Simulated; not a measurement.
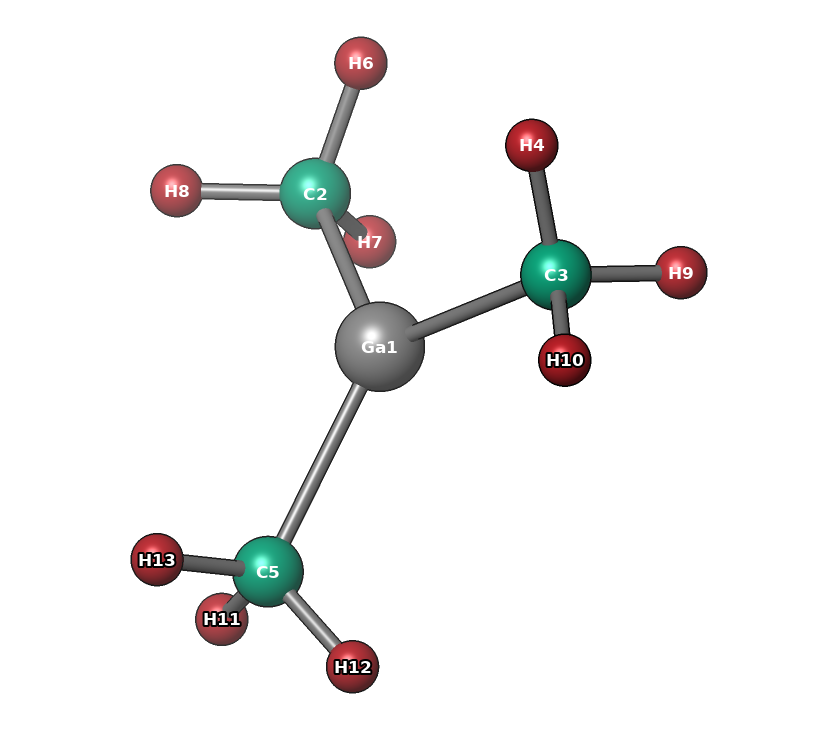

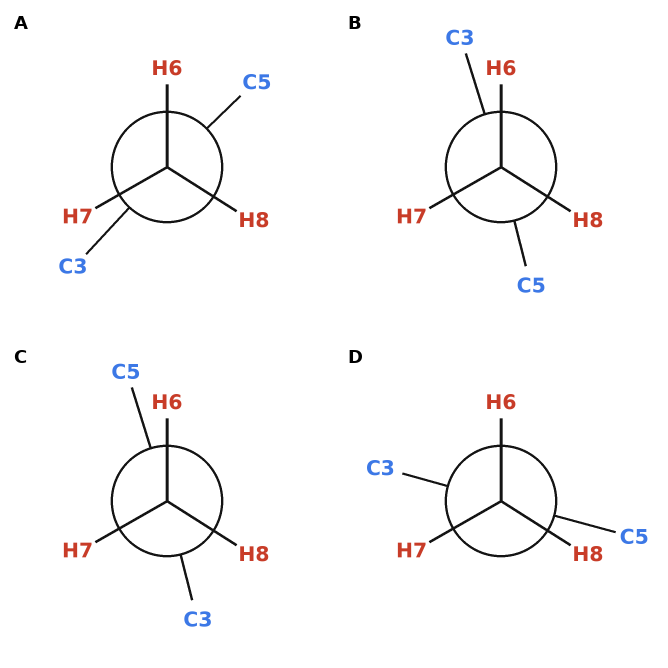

Distant atoms are faded towards the background colour. Bonds that would overlap in a projection are set slightly apart. Computed geometry: PBE0-D4/def2-TZVP optimisation.

> Which Newman projection shows the view along C2–Ga1, with C2 in front?

B. The torsion angle H6–C2–Ga1–C3 is −14°, synperiplanar (eclipsed).

Time and hardware: the PBE0-D4/def2-TZVP run behind this (13 atoms in its input) took 40 s of wall time on 8 threads of Intel Xeon Platinum 8488C. The host was shared, and the program was a development build.
